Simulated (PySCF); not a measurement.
**C₄H₉BFNO₂ (SMILES C[NH+]B1OCC(F)CO1) (charge +1, doublet): density, localisation and related maps**

```xyz
18

C     2.9996   -0.2056    0.2380
N     1.9265   -0.1460   -0.6696
B     0.5294   -0.0997   -0.3498
O    -0.3342   -0.0869   -1.3972
C    -1.7167   -0.0324   -1.1792
C    -2.0671    0.5590    0.1925
F    -3.3783    0.3268    0.4681
C    -1.1928   -0.0391    1.3089
O     0.1645   -0.0640    0.9550
H     3.7236    0.5969    0.0349
H     2.6336   -0.1488    1.2612
H     3.5791   -1.1314    0.0968
H     2.1797   -0.1579   -1.6525
H    -2.1383   -1.0471   -1.2486
H    -2.1607    0.5568   -1.9923
H    -1.9312    1.6523    0.1711
H    -1.5382   -1.0631    1.5143
H    -1.2873    0.5365    2.2369
```

Geometry: GFN2-xTB.

Method: UKS B3LYP, pcH-1 on B C F H N O, non-relativistic, mean-field spin-orbit, GIAO (PySCF 2.14.0, density-fitted response routines).

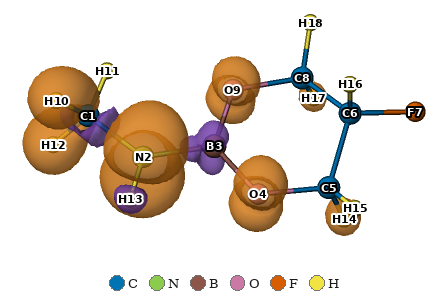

Figure 1. Isosurfaces of the spin density (α minus β) at +0.02 (orange) and −0.02 e/Å³ (purple), seen at a tilt.

> Describe the spin distribution.

The unpaired spin (1 electron) lies mostly on N2 (about 0.6), O4 (about 0.1) and C1 (about 0.1), in electrons by Hirshfeld's partition.

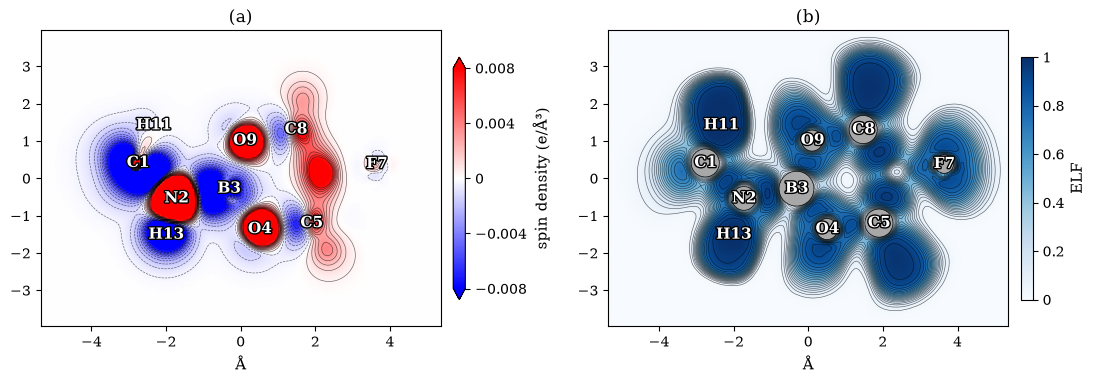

Figure 2. (a) spin density; (b) electron localisation function on the plane of atoms N2, C1 and H11. Grey discs cover the atomic cores in the ELF map.

> What does the map show?

- Atoms in the plane: C, N, B, O, F and H.
- B–O (1.36 Å): the ELF peaks at about 0.90 between the atoms, as expected for a short, strongly polar bond.
- C–O (1.40 Å): the ELF peaks at about 0.90 between the atoms; a shared but strongly polarised pair.
- C–N (1.41 Å): the ELF peaks at about 0.95 between the atoms; localised, covalent bonding.
- B–N (1.43 Å): the ELF peaks at about 0.95 between the atoms: a shared but strongly polarised pair.
- N–H (1.02 Å): the ELF climbs to about 1 towards the hydrogen, as it does in any bond to H: an ordinary covalent bond to hydrogen.
- The ELF also peaks beside O4, F7 and O9, away from the bonds: non-bonding electrons, paired or unpaired.

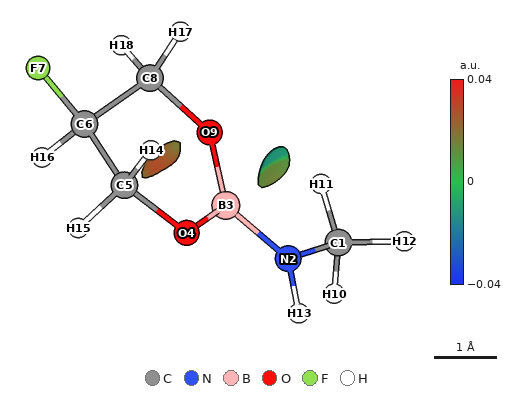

Figure 3. Non-covalent interaction (NCI) plot: the surface where the reduced density gradient is 0.5, for densities under 0.05 a.u., coloured by sign(λ₂)ρ; seen at an oblique angle.

> Which non-covalent interactions does the plot reveal?

- Near H11, O9 and C1: mostly steric crowding (olive to red)
- Inside the ring or cage of B3, O4, C5, C6, C8 and O9: steric crowding (red)

Time and hardware: the PySCF run behind this (18 atoms in its input) took 1.8 min of wall time on one thread of Arm Neoverse V1, with a peak memory of 1.1 GiB. The host was shared, so the time is rough.
